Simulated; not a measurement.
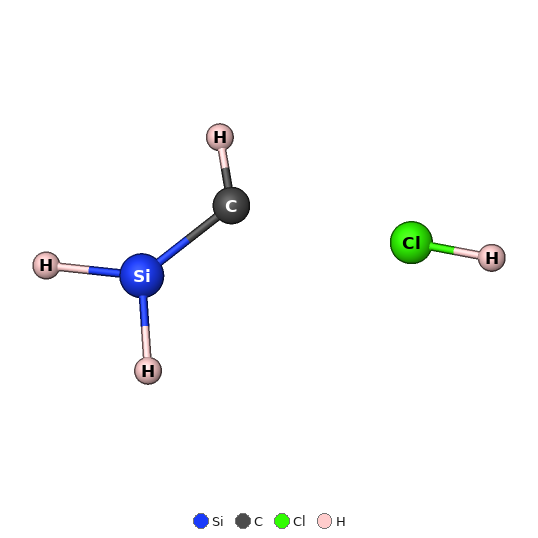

The species has charge −1 and is a spin singlet. Computed geometry: PBE0-D4/def2-TZVPD optimisation. No frequency run is at hand to confirm it as a minimum. Method: RKS PBE-D4/def2-TZVPPD.

Estimate the dispersion correction.

Answer. −13.7 kJ/mol.

Run time: a run of the PBE-D4/def2-TZVPPD calculation behind this (7 atoms in its input) took 2.4 s on 2 threads of Arm Neoverse V1. The host was shared with other jobs. The program was a development build.
